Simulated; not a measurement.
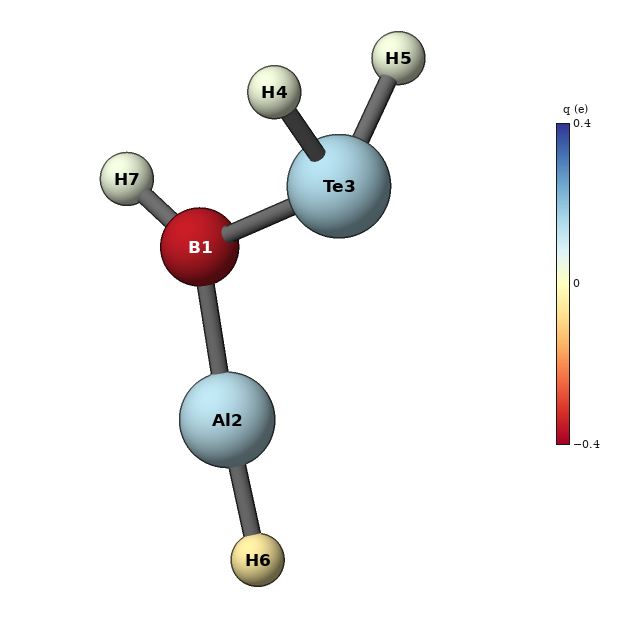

Atoms are coloured by their Mulliken charges. Computed geometry: PBE0-D4/def2-TZVP optimisation. No frequency run is at hand to confirm it as a minimum. Level of theory: RKS PBE0-D4/def2-TZVP, core potentials on Te.

List the Mulliken charges.

```tsv
atom	value (e)
B1	−0.35
Al2	0.13
Te3	0.15
H4	0.04
H5	0.04
H6	−0.05
H7	0.04
```

Mulliken values depend strongly on the basis set and can even reverse the polarity of a bond.

The PBE0-D4/def2-TZVP run behind this (7 atoms in its input) took 49 s (wall time) on 2 threads of Intel Xeon Platinum 8259CL. The host was shared, so the time is rough. The program was a development build.
